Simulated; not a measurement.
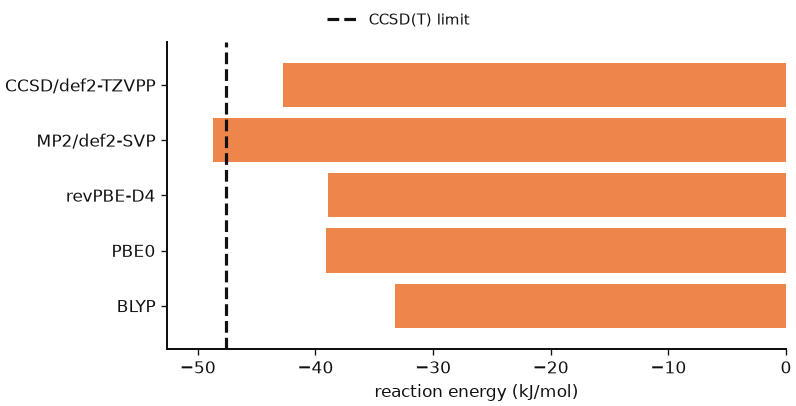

Electronic reaction energy of CH₅B₂F (BB(C)F) + SiSbH₅ ([SiH3][SbH2]) → BSiSbH₆ ([BH2][SbH][SiH3]) + CH₄BF (CBF) (SMILES in brackets) at several levels (functionals in def2-TZVPP unless a basis is named), isolated molecules at PBE0-D4 triple-zeta geometries, minima by their frequencies, no zero-point or thermal terms. The line is frozen-core CCSD(T) at the basis limit (MP2 extrapolated from triple and quadruple zeta, plus CCSD(T) less MP2 in a smaller set). No dispersion term is added to PBE0 and BLYP. The distance of CCSD/def2-TZVPP and MP2/def2-SVP to the limit includes basis error. Core potentials past Kr.

**What range do the values span, the line included?**

From −48.7 kJ/mol (MP2/def2-SVP) to −33.3 kJ/mol (BLYP).

**Give the values.**

```
          level  kJ/mol  less CCSD(T) limit
CCSD/def2-TZVPP   −42.7                 4.8
   MP2/def2-SVP   −48.7                −1.1
      revPBE-D4   −38.9                 8.7
           PBE0   −39.1                 8.4
           BLYP   −33.3                14.3
  CCSD(T) limit   −47.6                 0.0
```

Note: outer-core shells are correlated without core-valence functions, which makes the correlated values less sure; spin-orbit coupling is left out, and with Sb it can shift these values.
